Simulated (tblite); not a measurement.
## Saddle-point search, with input and output: C$_{7}$H$_{13}$BSi

- system: C$_{7}$H$_{13}$BSi, SMILES CB(C)[C@@H]1C=CC([SiH3])=C1
- method: GFN2-xTB saddle search (eigenvector following) and harmonic vibrations, gas phase (tblite 0.8.0)

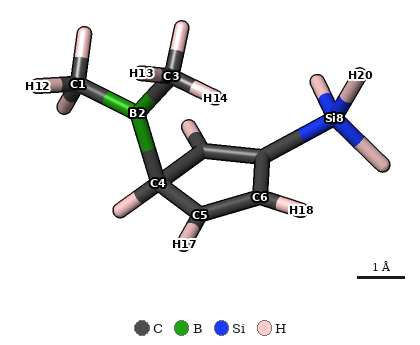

Fig. 1: The starting structure (stick view, seen at a tilt; atoms are numbered from 1 in the order of the input). Bond lengths as drawn: B–C 1.58 to 1.62 Å, C–C 1.35 to 1.48 Å, C–H 1.07 to 1.09 Å, C–Si 1.87 Å and H–Si 1.47 Å.

The input
```
{"job": {"xc": "GFN2-xTB", "basis": "xTB", "kind": "saddle"}, "charge": 0, "multiplicity": 1}
C     -2.559444     0.486803     0.973257
B     -1.396503    -0.089233     0.067843
C     -1.082321    -1.635671     0.094429
C     -0.626473     0.941393    -0.908432
C      0.123425     0.285201    -1.985401
C      1.344853    -0.067535    -1.527773
C      1.515141     0.398144    -0.178776
Si     3.009680     0.074947     0.900123
C      0.374283     1.059023     0.181979
H     -2.548505     1.570435     1.065413
H     -2.543168     0.068217     1.978168
H     -3.526746     0.214469     0.550717
H     -1.909592    -2.195900    -0.341571
H     -0.183924    -1.911243    -0.452433
H     -0.973993    -2.007086     1.112440
H     -1.217167     1.813236    -1.167883
H     -0.292959     0.072526    -2.953816
H      2.098506    -0.614658    -2.067472
H      2.801559     0.725763     2.196064
H      3.149529    -1.372271     1.103219
H      4.226257     0.585750     0.261737
H      0.217561     1.597688     1.098167
```

The first line tells a small driver script what to run in tblite; the rest is the geometry in Å.

Run on 1 CPU thread, shared host.

Command:
```bash
OMP_NUM_THREADS=1 python <driver script> task.json out
```

Output
```
step      E/eV     max force
  0    -667.35335   0.0340
  1    -667.35552   0.1115
  2    -667.35483   0.0207
  3    -667.35672   0.0399
  4    -667.35665   0.1235
  5    -667.35737   0.0385
  6    -667.35953   0.0198
  7    -667.36191   0.0206
  8    -667.36401   0.0214
  9    -667.36598   0.0416
 10    -667.36774   0.0755
 11    -667.37001   0.0437
 12    -667.37156   0.0848
 13    -667.37090   0.0230
 14    -667.37181   0.0154
 15    -667.37299   0.0750
 16    -667.37226   0.0110
 17    -667.37281   0.0133
 18    -667.37331   0.0230
 19    -667.37387   0.0112
 20    -667.37496   0.0158
 21    -667.37572   0.0210
 22    -667.37638   0.0334
 23    -667.37700   0.0336
 24    -667.37749   0.0361
 25    -667.37763   0.0710
 26    -667.37774   0.0242
 27    -667.37802   0.0229
 28    -667.37835   0.0222
 29    -667.37883   0.0330
 30    -667.37947   0.0393
 31    -667.38011   0.0318
 32    -667.38079   0.0441
 33    -667.38124   0.0354
 34    -667.38159   0.0387
 35    -667.38057   0.1981
 36    -667.38182   0.0195
 37    -667.38198   0.0229
 38    -667.38200   0.0208
 39    -667.38169   0.0875
 40    -667.38209   0.0175
 41    -667.38219   0.0119
 42    -667.38218   0.0510
 43    -667.38223   0.0086
 44    -667.38227   0.0189
 45    -667.38235   0.0234
 46    -667.38236   0.0057
 47    -667.38237   0.0158
 48    -667.38239   0.0413
 49    -667.38240   0.0030
lowest wavenumbers (cm-1): -22.6 41.0 55.4 61.1 111.4 144.2
```

Trajectory as extended XYZ (Å, eV, eV/Å), 5 of the 12 frames kept, from step=0 to step=49
```
22
Properties=species:S:1:pos:R:3:forces:R:3 step=0 energy=-667.35335
C    -2.5594    0.4868    0.9733    0.0120  -0.0010  -0.0130
B    -1.3965   -0.0892    0.0678   -0.0220  -0.0070  -0.0250
C    -1.0823   -1.6357    0.0944    0.0030   0.0050   0.0010
C    -0.6265    0.9414   -0.9084    0.0050  -0.0130   0.0120
C     0.1234    0.2852   -1.9854   -0.0070  -0.0050   0.0120
C     1.3449   -0.0675   -1.5278   -0.0030  -0.0130  -0.0030
C     1.5151    0.3981   -0.1788    0.0020   0.0090   0.0040
Si    3.0097    0.0749    0.9001   -0.0010   0.0020  -0.0080
C     0.3743    1.0590    0.1820    0.0100   0.0090   0.0040
H    -2.5485    1.5704    1.0654   -0.0130   0.0060  -0.0040
H    -2.5432    0.0682    1.9782   -0.0030  -0.0070  -0.0070
H    -3.5267    0.2145    0.5507   -0.0050   0.0070   0.0000
H    -1.9096   -2.1959   -0.3416    0.0000   0.0070  -0.0090
H    -0.1839   -1.9112   -0.4524    0.0000   0.0010  -0.0060
H    -0.9740   -2.0071    1.1124   -0.0160   0.0070   0.0070
H    -1.2172    1.8132   -1.1679    0.0220   0.0020   0.0090
H    -0.2930    0.0725   -2.9538   -0.0110  -0.0230   0.0120
H     2.0985   -0.6147   -2.0675   -0.0010   0.0130  -0.0060
H     2.8016    0.7258    2.1961    0.0160   0.0130  -0.0030
H     3.1495   -1.3723    1.1032    0.0080   0.0000  -0.0030
H     4.2263    0.5858    0.2617    0.0010   0.0080  -0.0010
H     0.2176    1.5977    1.0982    0.0010  -0.0200   0.0260
22
Properties=species:S:1:pos:R:3:forces:R:3 step=13 energy=-667.37090
C    -2.6540    0.4765    0.9343   -0.0030  -0.0030   0.0000
B    -1.4718   -0.1049    0.0626   -0.0030  -0.0010   0.0020
C    -1.1708   -1.6516    0.0748   -0.0050  -0.0170   0.0010
C    -0.6012    0.9136   -0.8192    0.0010  -0.0020   0.0030
C     0.1348    0.2714   -1.9235    0.0010  -0.0020   0.0020
C     1.3722   -0.0594   -1.5058    0.0000   0.0000   0.0010
C     1.5731    0.3993   -0.1534    0.0030   0.0000   0.0010
Si    3.1223    0.1238    0.8594    0.0030   0.0030  -0.0030
C     0.4341    1.0265    0.2455    0.0020  -0.0010   0.0020
H    -2.6669    1.5620    0.9985    0.0000   0.0030   0.0010
H    -2.6401    0.0831    1.9497   -0.0050  -0.0010  -0.0040
H    -3.6111    0.1715    0.5108    0.0000   0.0030  -0.0020
H    -1.9315   -2.1832   -0.4990    0.0150   0.0100   0.0060
H    -0.2078   -1.9101   -0.3608   -0.0180   0.0000   0.0120
H    -1.2074   -2.0688    1.0805   -0.0090   0.0030  -0.0210
H    -1.1367    1.8247   -1.0713    0.0030  -0.0020   0.0020
H    -0.3083    0.0566   -2.8795    0.0000  -0.0020   0.0030
H     2.1242   -0.5788   -2.0744    0.0000   0.0000   0.0000
H     3.0358    0.9122    2.0911    0.0040   0.0020  -0.0020
H     3.2293   -1.3009    1.1995    0.0070   0.0030  -0.0020
H     4.3068    0.5194    0.0915    0.0000   0.0040  -0.0030
H     0.2751    1.5169    1.1885    0.0020  -0.0020   0.0020
22
Properties=species:S:1:pos:R:3:forces:R:3 step=26 energy=-667.37774
C    -2.7043    0.4814    0.9196   -0.0120  -0.0020   0.0060
B    -1.5126   -0.1144    0.0734   -0.0020  -0.0030   0.0020
C    -1.2437   -1.6662    0.0646   -0.0080  -0.0160   0.0020
C    -0.5828    0.8855   -0.7636    0.0000  -0.0010   0.0010
C     0.1418    0.2426   -1.8799    0.0000  -0.0010   0.0010
C     1.3897   -0.0706   -1.4865    0.0000  -0.0010   0.0000
C     1.6123    0.3967   -0.1380    0.0010   0.0000   0.0000
Si    3.1987    0.1667    0.8277    0.0010   0.0010  -0.0010
C     0.4747    1.0067    0.2812    0.0010   0.0000   0.0000
H    -2.7155    1.5679    0.9733    0.0000  -0.0100   0.0030
H    -2.7070    0.0973    1.9391   -0.0030   0.0060  -0.0170
H    -3.6559    0.1727    0.4848    0.0140   0.0090   0.0070
H    -1.9224   -2.1504   -0.6398    0.0160   0.0100   0.0100
H    -0.2345   -1.9247   -0.2496   -0.0140  -0.0010   0.0070
H    -1.4284   -2.1319    1.0316   -0.0030   0.0070  -0.0230
H    -1.0908    1.8132   -1.0180    0.0010  -0.0010   0.0010
H    -0.3169    0.0219   -2.8271    0.0000  -0.0020   0.0010
H     2.1380   -0.5804   -2.0684    0.0000  -0.0010   0.0000
H     3.1425    0.9759    2.0475    0.0010   0.0010   0.0000
H     3.3494   -1.2491    1.1874    0.0040   0.0020  -0.0020
H     4.3463    0.5723    0.0102    0.0000   0.0040  -0.0010
H     0.3213    1.4870    1.2305    0.0010   0.0000   0.0000
22
Properties=species:S:1:pos:R:3:forces:R:3 step=35 energy=-667.38057
C    -2.7154    0.5013    0.9347   -0.1270  -0.0010   0.0570
B    -1.5438   -0.1287    0.0871   -0.0080  -0.0050   0.0030
C    -1.3306   -1.6879    0.0453    0.0000   0.0000   0.0010
C    -0.5698    0.8406   -0.7325    0.0000   0.0010   0.0030
C     0.1512    0.1850   -1.8473    0.0010  -0.0010   0.0010
C     1.4087   -0.1001   -1.4677   -0.0010   0.0000   0.0000
C     1.6431    0.3938   -0.1290    0.0010   0.0000   0.0000
Si    3.2573    0.2283    0.8037   -0.0010  -0.0030  -0.0030
C     0.5019    0.9878    0.2970    0.0000   0.0000  -0.0010
H    -2.6596    1.5866    1.0367   -0.0250  -0.1350   0.0040
H    -2.7715    0.0684    1.9380   -0.0050   0.0860  -0.1600
H    -3.6753    0.2716    0.4566    0.1650   0.0530   0.0960
H    -1.9047   -2.1082   -0.7818    0.0030   0.0020   0.0010
H    -0.2941   -1.9659   -0.1343    0.0000  -0.0010   0.0010
H    -1.6704   -2.1962    0.9453   -0.0010   0.0020  -0.0030
H    -1.0585    1.7754   -1.0031    0.0000  -0.0010   0.0000
H    -0.3168   -0.0574   -2.7847    0.0000   0.0000   0.0010
H     2.1576   -0.6064   -2.0520    0.0000   0.0000   0.0000
H     3.1720    0.9874    2.0533    0.0000   0.0010   0.0020
H     3.5060   -1.1870    1.1063    0.0010   0.0020  -0.0020
H     4.3623    0.7377   -0.0153   -0.0020   0.0010   0.0010
H     0.3502    1.4740    1.2436    0.0000   0.0000   0.0000
22
Properties=species:S:1:pos:R:3:forces:R:3 step=49 energy=-667.38240
C    -2.7081    0.5181    0.9485    0.0020   0.0000  -0.0010
B    -1.5583   -0.1353    0.0899    0.0000   0.0000   0.0000
C    -1.3806   -1.6981    0.0329    0.0000   0.0000   0.0000
C    -0.5639    0.8139   -0.7273    0.0000   0.0000   0.0000
C     0.1586    0.1473   -1.8360    0.0000   0.0000   0.0000
C     1.4193   -0.1226   -1.4585    0.0000   0.0000   0.0000
C     1.6550    0.3896   -0.1262    0.0000   0.0000   0.0000
Si    3.2785    0.2607    0.7958    0.0000   0.0000   0.0000
C     0.5110    0.9782    0.2972    0.0000   0.0000   0.0000
H    -2.6239    1.5964    1.0622    0.0010   0.0010   0.0000
H    -2.7723    0.0804    1.9433   -0.0010  -0.0020   0.0020
H    -3.6712    0.3219    0.4761   -0.0020   0.0000  -0.0020
H    -1.8934   -2.0881   -0.8475    0.0010   0.0000   0.0010
H    -0.3387   -1.9938   -0.0733    0.0000   0.0000   0.0000
H    -1.7986   -2.2178    0.8922    0.0010   0.0010   0.0000
H    -1.0437    1.7498   -1.0115    0.0000   0.0000   0.0000
H    -0.3108   -0.1098   -2.7689    0.0000   0.0000   0.0000
H     2.1702   -0.6299   -2.0394    0.0000   0.0000   0.0000
H     3.1531    0.9388    2.0881    0.0000   0.0000   0.0000
H     3.6095   -1.1530    1.0130    0.0000   0.0000   0.0000
H     4.3504    0.8814    0.0099    0.0000  -0.0010   0.0000
H     0.3578    1.4721    1.2396    0.0000   0.0000   0.0000
```

Summary

```csv
quantity,value
outcome,converged
total energy,−667.3824 eV
point group,C1
wall time,14 s
peak memory,0.2 GiB
```

Hardware used: one thread of Arm Neoverse V2. The machine was shared with other jobs.
